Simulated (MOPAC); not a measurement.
CH3BClFOSi: geometry relaxation

CH3BClFOSi, SMILES FC1OB(Cl)[SiH2]1, computed with PM6-D3H4, closed shell, dispersion D3H4 (MOPAC 23.2.5).

The geometry comes from this level: GFN2-xTB.

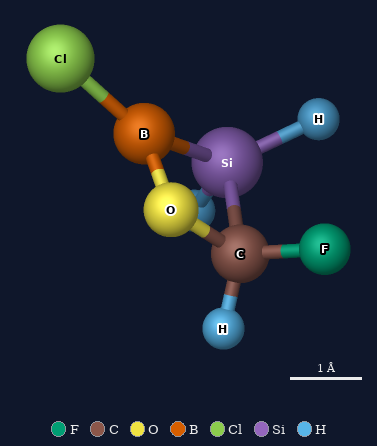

Fig. 1: The input geometry (ball-and-stick view, seen at a tilt).

**The input (job.mop)**
```
PM6-D3H4 GNORM=0.1 DISP CYCLES=200 AUX(PRECISION=6) THREADS=1
CH3BClFOSi

F 1.103440 1 -1.668280 1 -0.622770 1
C 0.968320 1 -0.378290 1 -0.177930 1
O 0.432090 1 0.404160 1 -1.245150 1
B -0.787620 1 0.786900 1 -0.788760 1
Cl -1.811610 1 1.764500 1 -1.741710 1
Si -0.582570 1 -0.098180 1 0.988740 1
H 1.978320 1 -0.025220 1 0.052660 1
H -1.142640 1 -1.400080 1 1.339660 1
H -0.157730 1 0.614490 1 2.195260 1
```

Command:
```bash
mopac job.mop
```

**Output**
```
MOPAC v23.2.5
PM6-D3H4 CALCULATION RESULTS

 *  PM6-D3H4   - CORRECT DISPERSION AND HYDROGEN BOND TERMS USING THE D3H4 METHOD
 *  THREADS=1  - MULTI-THREADING NOT USED
 *  CYCLES=    - DO A MAXIMUM OF 200 STEPS
 *  GNORM      - EXIT WHEN GRADIENT NORM DROPS BELOW 0.100
 *  AUX        - OUTPUT AUXILIARY INFORMATION
 *  DISP       - PRINT DISPERSION AND HYDROGEN BOND ENERGIES
PM6-D3H4 GNORM=0.1 DISP CYCLES=200 AUX(PRECISION=6) THREADS=1
 CH3BClFOSi

   ATOM   CHEMICAL          X               Y               Z
  NUMBER   SYMBOL      (ANGSTROMS)     (ANGSTROMS)     (ANGSTROMS)

     1       F          1.10344000  *  -1.66828000  *  -0.62277000  *
     2       C          0.96832000  *  -0.37829000  *  -0.17793000  *
     3       O          0.43209000  *   0.40416000  *  -1.24515000  *
     4       B         -0.78762000  *   0.78690000  *  -0.78876000  *
     5      Cl         -1.81161000  *   1.76450000  *  -1.74171000  *
     6      Si         -0.58257000  *  -0.09818000  *   0.98874000  *
     7       H          1.97832000  *  -0.02522000  *   0.05266000  *
     8       H         -1.14264000  *  -1.40008000  *   1.33966000  *
     9       H         -0.15773000  *   0.61449000  *   2.19526000  *

          CARTESIAN COORDINATES

    NO.       ATOM           X           Y           Z

     1         F          1.1034     -1.6683     -0.6228
     2         C          0.9683     -0.3783     -0.1779
     3         O          0.4321      0.4042     -1.2451
     4         B         -0.7876      0.7869     -0.7888
     5        Cl         -1.8116      1.7645     -1.7417
     6        Si         -0.5826     -0.0982      0.9887
     7         H          1.9783     -0.0252      0.0527
     8         H         -1.1426     -1.4001      1.3397
     9         H         -0.1577      0.6145      2.1953

           Empirical Formula: C H3 O F B Cl Si  =     9 atoms

      MOLECULAR POINT GROUP   :   C1

      RHF CALCULATION, NO. OF DOUBLY OCCUPIED LEVELS = 17

          Geometry optimization using EF

          DIAGONAL MATRIX USED AS START HESSIAN
```

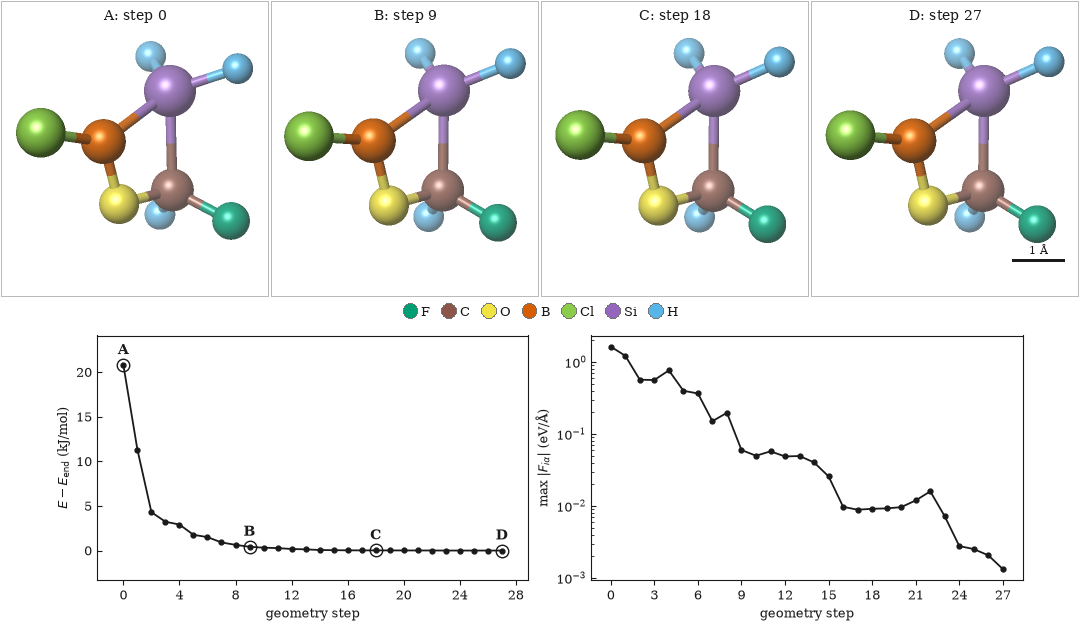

Fig. 2: Frames of the relaxation (ball-and-stick view, seen at a tilt) above the curves, on which the letters mark them (steps are counted from 0).

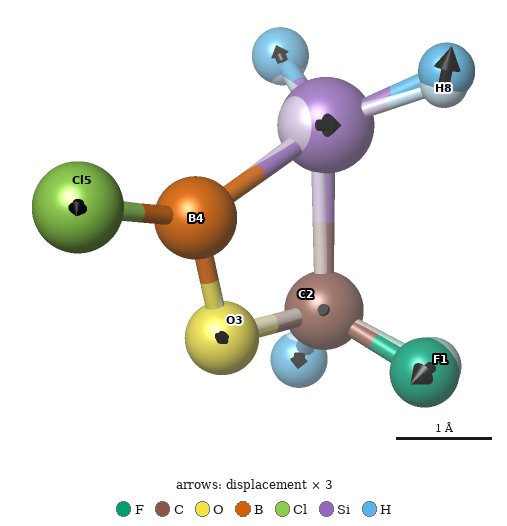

Fig. 3: Start (faint) and end (solid) with the displacements as black arrows, magnified 3 times (ball-and-stick view, seen at a tilt). The two geometries are laid on each other by the best rigid fit. The atom that moves furthest after the best rigid fit is H8 (0.14 Å). By element the largest moves are H 0.14 Å, F 0.12 Å, Si 0.10 Å, Cl 0.07 Å, O 0.04 Å, C 0.03 Å. Among the contacts that change: B4–Si6 1.996 → 2.075 Å, O3–B4 1.357 → 1.403 Å, B4–Cl5 1.707 → 1.739 Å, C2–O3 1.428 → 1.457 Å. Among the angles that change: C2–Si6–H8 108.6° → 115.9°, F1–C2–O3 108.1° → 102.7°, B4–Si6–H9 123.2° → 119.2°. After 27 geometry steps the energy has fallen by 20.8 kJ/mol. Largest force component: 1.6 eV/Å at the start, 0.0013 eV/Å at the end. (Atoms are counted from 1 in the order of the input.)

```
 CYCLE:     1 TIME:   0.016 TIME LEFT:  2.00D  GRAD.:    82.663 HEAT: -93.87240
 CYCLE:     2 TIME:   0.012 TIME LEFT:  2.00D  GRAD.:    56.418 HEAT: -96.13619
 CYCLE:     3 TIME:   0.008 TIME LEFT:  2.00D  GRAD.:    29.644 HEAT: -97.81206
 CYCLE:     4 TIME:   0.012 TIME LEFT:  2.00D  GRAD.:    26.609 HEAT: -98.06717
 CYCLE:     5 TIME:   0.008 TIME LEFT:  2.00D  GRAD.:    28.820 HEAT: -98.14258
 CYCLE:     6 TIME:   0.008 TIME LEFT:  2.00D  GRAD.:    14.752 HEAT: -98.41702
 CYCLE:     7 TIME:   0.004 TIME LEFT:  2.00D  GRAD.:    17.325 HEAT: -98.47900
 CYCLE:     8 TIME:   0.008 TIME LEFT:  2.00D  GRAD.:     8.453 HEAT: -98.62183
 CYCLE:     9 TIME:   0.008 TIME LEFT:  2.00D  GRAD.:     8.484 HEAT: -98.68586
 CYCLE:    10 TIME:   0.008 TIME LEFT:  2.00D  GRAD.:     3.991 HEAT: -98.73871
 CYCLE:    11 TIME:   0.004 TIME LEFT:  2.00D  GRAD.:     2.641 HEAT: -98.76157
 CYCLE:    12 TIME:   0.008 TIME LEFT:  2.00D  GRAD.:     2.525 HEAT: -98.77372
 CYCLE:    13 TIME:   0.008 TIME LEFT:  2.00D  GRAD.:     2.586 HEAT: -98.79636
 CYCLE:    14 TIME:   0.008 TIME LEFT:  2.00D  GRAD.:     2.284 HEAT: -98.80705
 CYCLE:    15 TIME:   0.008 TIME LEFT:  2.00D  GRAD.:     1.998 HEAT: -98.82400
 CYCLE:    16 TIME:   0.004 TIME LEFT:  2.00D  GRAD.:     1.267 HEAT: -98.82920
 CYCLE:    17 TIME:   0.008 TIME LEFT:  2.00D  GRAD.:     0.641 HEAT: -98.83306
 CYCLE:    18 TIME:   0.008 TIME LEFT:  2.00D  GRAD.:     0.580 HEAT: -98.83404
 CYCLE:    19 TIME:   0.004 TIME LEFT:  2.00D  GRAD.:     0.443 HEAT: -98.83479
 CYCLE:    20 TIME:   0.008 TIME LEFT:  2.00D  GRAD.:     0.419 HEAT: -98.83531
 CYCLE:    21 TIME:   0.008 TIME LEFT:  2.00D  GRAD.:     0.495 HEAT: -98.83610
 CYCLE:    22 TIME:   0.004 TIME LEFT:  2.00D  GRAD.:     0.557 HEAT: -98.83657
 CYCLE:    23 TIME:   0.008 TIME LEFT:  2.00D  GRAD.:     0.638 HEAT: -98.83755
 CYCLE:    24 TIME:   0.008 TIME LEFT:  2.00D  GRAD.:     0.365 HEAT: -98.83863
 CYCLE:    25 TIME:   0.004 TIME LEFT:  2.00D  GRAD.:     0.178 HEAT: -98.83897
 CYCLE:    26 TIME:   0.008 TIME LEFT:  2.00D  GRAD.:     0.134 HEAT: -98.83903
 CYCLE:    27 TIME:   0.008 TIME LEFT:  2.00D  GRAD.:     0.104 HEAT: -98.83908
 CYCLE:    28 TIME:   0.008 TIME LEFT:  2.00D  GRAD.:     0.077 HEAT: -98.83911

     GRADIENT =  0.07704 IS LESS THAN CUTOFF =  0.10000

 -------------------------------------------------------------------------------
 PM6-D3H4 GNORM=0.1 DISP CYCLES=200 AUX(PRECISION=6) THREADS=1
 CH3BClFOSi

     GEOMETRY OPTIMISED USING EIGENVECTOR FOLLOWING (EF).
     SCF FIELD WAS ACHIEVED

                              PM6-D3H4 CALCULATION

          FINAL HEAT OF FORMATION =        -98.83911 KCAL/MOL =    -413.54284 KJ/MOL

          TOTAL ENERGY            =     -30181.57326 KCAL/MOL = ELECTRONIC ENERGY + CORE-CORE REPULSION
          ENERGY OF ATOMS         =      30083.26606 KCAL/MOL
                              SUM =        -98.30720 KCAL/MOL
          DISPERSION ENERGY       =         -0.61613 KCAL/MOL
          H - H CORRECTION ENERGY =          0.08423 KCAL/MOL
                              SUM =        -98.83911 KCAL/MOL = FINAL HEAT OF FORMATION

          TOTAL ENERGY            =      -1308.79689 EV
          ELECTRONIC ENERGY       =      -3761.75000 EV
          CORE-CORE REPULSION     =       2452.95311 EV
          COSMO AREA              =        141.40 SQUARE ANGSTROMS
          COSMO VOLUME            =        134.68 CUBIC ANGSTROMS

          GRADIENT NORM           =          0.07704          =       0.02568 PER ATOM
          IONIZATION POTENTIAL    =          9.387407 EV
          HOMO LUMO ENERGIES (EV) =         -9.387 -1.153
          NO. OF FILLED LEVELS    =         17
          MOLECULAR WEIGHT        =        124.3810         POINT GROUP:  C1

          MOLECULAR DIMENSIONS (Angstroms)

            Atom       Atom       Distance
            H     7   Cl     5     4.61139
            H     9    F     1     3.87483
           Cl     5    H     8     3.29955

          SCF CALCULATIONS        =         31

          WALL-CLOCK TIME         =      0.227 SECONDS
          COMPUTATION TIME        =      0.182 SECONDS

   ATOM   CHEMICAL          X               Y               Z
  NUMBER   SYMBOL      (ANGSTROMS)     (ANGSTROMS)     (ANGSTROMS)

     1       F          1.07060073  *  -1.62508558  *  -0.70390308  *
     2       C          0.98096073  *  -0.38816358  *  -0.14858766  *
     3       O          0.46005227  *   0.41869218  *  -1.24367258  *
     4       B         -0.80935818  *   0.78495964  *  -0.77141783  *
     5      Cl         -1.81221625  *   1.76145379  *  -1.80336486  *
     6      Si         -0.54778862  *  -0.14669793  *   1.06432555  *
     7       H          2.01592747  *  -0.03121228  *   0.03962621  *
     8       H         -1.26778774  *  -1.38317582  *   1.45380403  *
     9       H         -0.19147513  *   0.67276623  *   2.24909198  *

                             CARTESIAN COORDINATES

   1    F        1.070600725    -1.625085577    -0.703903075
   2    C        0.980960734    -0.388163583    -0.148587655
   3    O        0.460052274     0.418692175    -1.243672585
   4    B       -0.809358185     0.784959639    -0.771417827
   5   Cl       -1.812216254     1.761453789    -1.803364858
   6   Si       -0.547788619    -0.146697927     1.064325552
   7    H        2.015927472    -0.031212280     0.039626212
   8    H       -1.267787741    -1.383175818     1.453804025
   9    H       -0.191475130     0.672766226     2.249091982

           Empirical Formula: C H3 O F B Cl Si  =     9 atoms

      MOLECULAR POINT GROUP   :   C1

                  EIGENVALUES
 -41.42084 -30.96696 -25.97791 -23.89658 -19.76527 -17.97530 -17.37874 -16.51037
 -16.15668 -14.90985 -14.46124 -12.97027 -12.33026 -11.57533 -11.26215 -10.97517
  -9.38741  -1.15316  -0.41962  -0.29932   0.21825   0.69548   0.78826   1.19711
   1.45524   2.34860   2.74408   3.05082   3.41242   3.76622   3.87429   4.98079
  88.70491  88.76861  88.88301  89.20771  89.21635

              NET ATOMIC CHARGES AND DIPOLE CONTRIBUTIONS

  ATOM NO.   TYPE          CHARGE      No. of ELECS.   s-Pop       p-Pop       d-Pop
    1          F          -0.188700        7.1887     1.97039     5.21831
    2          C           0.025970        3.9740     1.19374     2.78029
    3          O          -0.361296        6.3613     1.81112     4.55018
    4          B           0.126442        2.8736     1.14318     1.73038
    5         Cl          -0.137600        7.1376     1.99081     5.14408     0.00271
    6         Si           0.379296        3.6207     1.28009     1.87798     0.46263
    7          H           0.141419        0.8586     0.85858
    8          H           0.009700        0.9903     0.99030
    9          H           0.004770        0.9952     0.99523
 DIPOLE           X         Y         Z       TOTAL
 POINT-CHG.    -0.632    -0.327     5.586     5.631
 HYBRID         0.613     0.021    -1.499     1.619
 SUM           -0.019    -0.306     4.087     4.099

          ATOMIC ORBITAL ELECTRON POPULATIONS

     Atom    s        px        py        pz      x^2-y^2     xz        z^2       yz        xy
    1  F   1.97039   1.98589   1.37761   1.85480
    2  C   1.19374   1.10445   0.75848   0.91735
    3  O   1.81112   1.46538   1.59717   1.48763
    4  B   1.14318   0.59042   0.43900   0.70095
    5 Cl   1.99081   1.71710   1.69866   1.72832   0.00043   0.00052   0.00050   0.00047   0.00079
    6 Si   1.28009   0.49058   0.67682   0.71058   0.05611   0.11082   0.06884   0.14451   0.08235
    7  H   0.85858
    8  H   0.99030
    9  H   0.99523

 *                    *
 * JOB ENDED NORMALLY *
 *                    *

 TOTAL JOB TIME:             0.23 SECONDS

 == MOPAC DONE ==
```

**Trajectory as extended XYZ (Å, eV, eV/Å), 11 of the 28 frames kept, from step=0 to step=27**
```
9
Properties=species:S:1:pos:R:3:forces:R:3 step=0 energy=-4.07069
F     1.1034   -1.6683   -0.6228   -0.2149   0.6912  -0.2433
C     0.9683   -0.3783   -0.1779    0.1856  -0.9561   0.9824
O     0.4321    0.4042   -1.2451    1.5066  -0.3131  -1.6362
B    -0.7876    0.7869   -0.7888   -1.3936   0.4877   0.3102
Cl   -1.8116    1.7645   -1.7417   -0.4833   0.5280  -0.5990
Si   -0.5826   -0.0982    0.9887    0.4971  -0.6939   0.8626
H     1.9783   -0.0252    0.0527    0.4076   0.2168  -0.0895
H    -1.1426   -1.4001    1.3397   -0.4356  -0.2751   0.1290
H    -0.1577    0.6145    2.1953   -0.0696   0.3145   0.2837
9
Properties=species:S:1:pos:R:3:forces:R:3 step=3 energy=-4.25260
F     1.0941   -1.6479   -0.6583   -0.1075   0.5629   0.1694
C     0.9670   -0.3857   -0.1340    0.2878  -0.4331  -0.5244
O     0.4487    0.3859   -1.2650    0.1252  -0.0455  -0.0611
B    -0.8025    0.7904   -0.7958   -0.3166   0.1314   0.0294
Cl   -1.8296    1.7938   -1.7926    0.2180  -0.1624   0.0768
Si   -0.5541   -0.1330    1.0458    0.0448  -0.0440   0.3450
H     1.9936   -0.0107    0.0510    0.0782   0.0237  -0.0016
H    -1.1694   -1.4351    1.3807   -0.1923   0.0069   0.0871
H    -0.1620    0.6427    2.2611   -0.1376  -0.0401  -0.1206
9
Properties=species:S:1:pos:R:3:forces:R:3 step=5 energy=-4.26777
F     1.0877   -1.6380   -0.6626   -0.0160   0.0973  -0.0644
C     0.9737   -0.3837   -0.1530   -0.1641   0.0290   0.0822
O     0.4454    0.3918   -1.2707   -0.0202  -0.0173   0.0844
B    -0.8105    0.7940   -0.7892    0.0701  -0.1334   0.1376
Cl   -1.8176    1.7877   -1.7991    0.0372  -0.0209  -0.0127
Si   -0.5551   -0.1410    1.0663    0.1705  -0.1745  -0.3988
H     1.9953   -0.0096    0.0535    0.0788   0.0372  -0.0893
H    -1.1841   -1.4415    1.4035   -0.1257   0.0651   0.0745
H    -0.1710    0.6415    2.2513   -0.0306   0.1175   0.1866
9
Properties=species:S:1:pos:R:3:forces:R:3 step=8 energy=-4.27942
F     1.0787   -1.6282   -0.6748    0.0185  -0.0326  -0.0751
C     0.9736   -0.3816   -0.1507    0.0209   0.0853  -0.0214
O     0.4374    0.4006   -1.2619    0.1864  -0.0931   0.0517
B    -0.8144    0.7862   -0.7756   -0.1972   0.0539   0.0099
Cl   -1.8064    1.7821   -1.8086    0.0262  -0.0588   0.0770
Si   -0.5474   -0.1506    1.0672    0.0215  -0.0492  -0.0754
H     2.0021   -0.0037    0.0322    0.0118  -0.0061  -0.0303
H    -1.2036   -1.4305    1.4361   -0.0622   0.0600   0.0138
H    -0.1817    0.6499    2.2575   -0.0259   0.0405   0.0499
9
Properties=species:S:1:pos:R:3:forces:R:3 step=11 energy=-4.28323
F     1.0736   -1.6244   -0.6897    0.0277   0.0132  -0.0016
C     0.9774   -0.3800   -0.1512    0.0208  -0.0207  -0.0158
O     0.4395    0.4064   -1.2502    0.0112   0.0162  -0.0113
B    -0.8246    0.7803   -0.7697    0.0279  -0.0087  -0.0078
Cl   -1.7990    1.7755   -1.8118   -0.0574  -0.0033   0.0273
Si   -0.5446   -0.1533    1.0685    0.0037   0.0159   0.0168
H     2.0085   -0.0039    0.0199    0.0152  -0.0344   0.0173
H    -1.2232   -1.4127    1.4580   -0.0387   0.0096  -0.0083
H    -0.1929    0.6593    2.2601   -0.0103   0.0123  -0.0166
9
Properties=species:S:1:pos:R:3:forces:R:3 step=14 energy=-4.28541
F     1.0789   -1.6267   -0.6968   -0.0178  -0.0200  -0.0110
C     0.9814   -0.3873   -0.1490   -0.0089  -0.0037   0.0012
O     0.4545    0.4100   -1.2490    0.0132   0.0080   0.0173
B    -0.8154    0.7771   -0.7768    0.0328   0.0150   0.0103
Cl   -1.8114    1.7718   -1.7991    0.0110  -0.0278   0.0011
Si   -0.5484   -0.1466    1.0622   -0.0134  -0.0253  -0.0147
H     2.0166   -0.0309    0.0402   -0.0202   0.0402  -0.0184
H    -1.2538   -1.3909    1.4552   -0.0053   0.0093   0.0035
H    -0.2038    0.6824    2.2428    0.0085   0.0044   0.0107
9
Properties=species:S:1:pos:R:3:forces:R:3 step=16 energy=-4.28581
F     1.0761   -1.6265   -0.6991   -0.0026   0.0061   0.0019
C     0.9808   -0.3872   -0.1497    0.0052   0.0009  -0.0016
O     0.4539    0.4123   -1.2469    0.0081   0.0057  -0.0079
B    -0.8139    0.7808   -0.7727    0.0014  -0.0030  -0.0039
Cl   -1.8089    1.7687   -1.8015   -0.0097  -0.0053  -0.0003
Si   -0.5486   -0.1485    1.0634    0.0046   0.0000   0.0042
H     2.0149   -0.0234    0.0324   -0.0080  -0.0049   0.0095
H    -1.2544   -1.3912    1.4596   -0.0067   0.0049  -0.0038
H    -0.2034    0.6815    2.2441    0.0078  -0.0044   0.0019
9
Properties=species:S:1:pos:R:3:forces:R:3 step=19 energy=-4.28590
F     1.0756   -1.6267   -0.7006   -0.0020   0.0044   0.0014
C     0.9810   -0.3883   -0.1494   -0.0038   0.0042   0.0017
O     0.4575    0.4136   -1.2471    0.0012   0.0030   0.0030
B    -0.8112    0.7810   -0.7739   -0.0017  -0.0002  -0.0001
Cl   -1.8112    1.7670   -1.7996    0.0011  -0.0062  -0.0060
Si   -0.5490   -0.1473    1.0628    0.0003   0.0021  -0.0021
H     2.0146   -0.0267    0.0376   -0.0003  -0.0003   0.0003
H    -1.2599   -1.3872    1.4579   -0.0041   0.0004  -0.0002
H    -0.2036    0.6835    2.2428    0.0093  -0.0074   0.0020
9
Properties=species:S:1:pos:R:3:forces:R:3 step=22 energy=-4.28600
F     1.0717   -1.6252   -0.7028    0.0066   0.0009   0.0035
C     0.9800   -0.3877   -0.1493    0.0042  -0.0023   0.0022
O     0.4589    0.4167   -1.2458   -0.0066   0.0021   0.0029
B    -0.8102    0.7827   -0.7725   -0.0040   0.0063  -0.0002
Cl   -1.8109    1.7635   -1.8022   -0.0061   0.0005  -0.0042
Si   -0.5477   -0.1470    1.0644   -0.0124  -0.0019   0.0003
H     2.0132   -0.0274    0.0396    0.0160  -0.0050  -0.0007
H    -1.2627   -1.3855    1.4562   -0.0044  -0.0014  -0.0018
H    -0.1968    0.6752    2.2489    0.0068   0.0010  -0.0020
9
Properties=species:S:1:pos:R:3:forces:R:3 step=24 energy=-4.28606
F     1.0708   -1.6250   -0.7042   -0.0014  -0.0003   0.0012
C     0.9806   -0.3882   -0.1488    0.0026  -0.0002   0.0008
O     0.4598    0.4186   -1.2438    0.0001  -0.0003   0.0010
B    -0.8095    0.7851   -0.7713   -0.0008  -0.0012  -0.0002
Cl   -1.8119    1.7615   -1.8037   -0.0011   0.0007   0.0003
Si   -0.5477   -0.1466    1.0647   -0.0016  -0.0025  -0.0001
H     2.0155   -0.0313    0.0395    0.0019   0.0028   0.0007
H    -1.2667   -1.3834    1.4548   -0.0024  -0.0006  -0.0019
H    -0.1922    0.6722    2.2502    0.0028   0.0017  -0.0017
9
Properties=species:S:1:pos:R:3:forces:R:3 step=27 energy=-4.28607
F     1.0706   -1.6251   -0.7039    0.0013   0.0004   0.0003
C     0.9810   -0.3882   -0.1486   -0.0010   0.0012   0.0000
O     0.4601    0.4187   -1.2437    0.0003  -0.0001   0.0000
B    -0.8094    0.7850   -0.7714   -0.0003  -0.0013  -0.0002
Cl   -1.8122    1.7615   -1.8034    0.0010  -0.0002   0.0000
Si   -0.5478   -0.1467    1.0643   -0.0005  -0.0001  -0.0002
H     2.0159   -0.0312    0.0396   -0.0009   0.0006  -0.0004
H    -1.2678   -1.3832    1.4538   -0.0010  -0.0003   0.0002
H    -0.1915    0.6728    2.2491    0.0009  -0.0003   0.0002
```

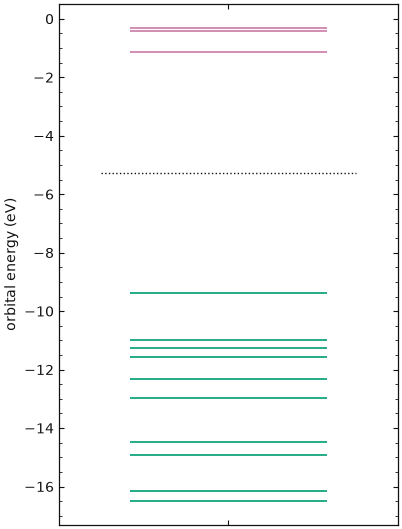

Fig. 4: Orbital energies near the frontier; the dotted line parts filled from empty levels, and levels within 0.02 eV of each other stand side by side. Highest filled −9.39 eV, lowest empty −1.15 eV, 8.24 eV apart.

**Results in brief**

- outcome: converged
- total energy: −48.097399 hartree
- dispersion energy: −0.000982 hartree
- heat of formation: −98.84 kcal/mol
- basis functions: 37
- largest force: 0.002 eV/Å
- HOMO: −9.39 eV
- LUMO: −1.15 eV
- dipole moment: 4.10 D
- hardware: 1 thread of Arm Neoverse N1, 16 GiB of memory available, shared host
- peak memory: 0.072 GiB

**Remarks**

MOPAC's energies along a path are heats of formation.
